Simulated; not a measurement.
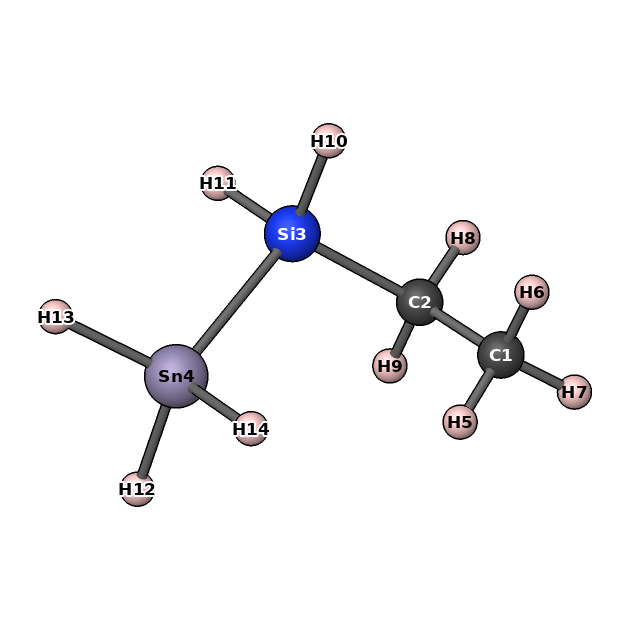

The questions are on Mulliken charges. Computed geometry: PBE0-D4/def2-TZVP optimisation. No frequency run is at hand to confirm it as a minimum. Properties computed with RKS PBE-D4/def2-TZVPP, core potentials on Sn.

**Which atom carries the highest charge (most positive or least negative)?**

Sn4 (0.39 e).

**And the lowest?**

C1 (−0.25 e).

Give the Mulliken charges atom by atom.

| atom | value (e) |
| --- | --- |
| C1 | −0.25 |
| C2 | −0.20 |
| Si3 | 0.07 |
| Sn4 | 0.39 |
| H5 | 0.09 |
| H6 | 0.09 |
| H7 | 0.09 |
| H8 | 0.09 |
| H9 | 0.09 |
| H10 | −0.06 |
| H11 | −0.06 |
| H12 | −0.12 |
| H13 | −0.11 |
| H14 | −0.11 |

Mulliken values depend strongly on the basis set and can even reverse the polarity of a bond.

The PBE-D4/def2-TZVPP single point behind this (14 atoms in its input) took 2.1 s of wall time on one NVIDIA H100 GPU, with 2 threads of AMD EPYC 7R13. The host and GPU were shared with other jobs. The program was a development build.
